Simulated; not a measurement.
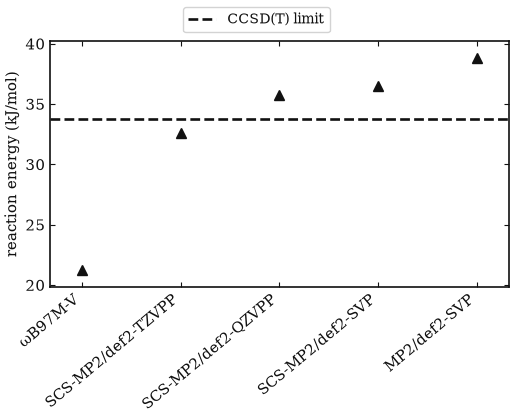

Electronic reaction energy of CH₈GeInN (C[N]([GeH3])[InH2]) + CH₃BO (B1CO1) → CH₄BInO ([InH2][B]1CO1) + CH₇GeN (C[NH][GeH3]) (SMILES in brackets) at several levels (functionals in def2-TZVPP unless a basis is named), isolated molecules at PBE0-D4 triple-zeta geometries, minima by their frequencies, no zero-point or thermal terms. The line is frozen-core CCSD(T) at the basis limit (MP2 extrapolated from triple and quadruple zeta, plus CCSD(T) less MP2 in a smaller set). The distance of SCS-MP2/def2-TZVPP, SCS-MP2/def2-QZVPP, SCS-MP2/def2-SVP and MP2/def2-SVP to the limit includes basis error. Core potentials past Kr. The limit lies 6.0 kJ/mol from CCSD(T)/def2-TZVPP, so the line itself is uncertain by a part of that.

Question: Which level comes closest to the line (CCSD(T) limit), and which misses most?

Answer: Closest SCS-MP2/def2-TZVPP (32.6 kJ/mol), against 33.7 kJ/mol; farthest ωB97M-V (21.2 kJ/mol).

Question: Give the values.

Answer:
```tsv
level	kJ/mol	less CCSD(T) limit
ωB97M-V	21.2	−12.5
SCS-MP2/def2-TZVPP	32.6	−1.1
SCS-MP2/def2-QZVPP	35.7	2.0
SCS-MP2/def2-SVP	36.5	2.8
MP2/def2-SVP	38.8	5.1
CCSD(T) limit	33.7	0.0
```

Note: no scalar relativity up to krypton; outer-core shells are correlated without core-valence functions, which makes the correlated values less sure; spin-orbit coupling is left out, and with In it can shift these values.
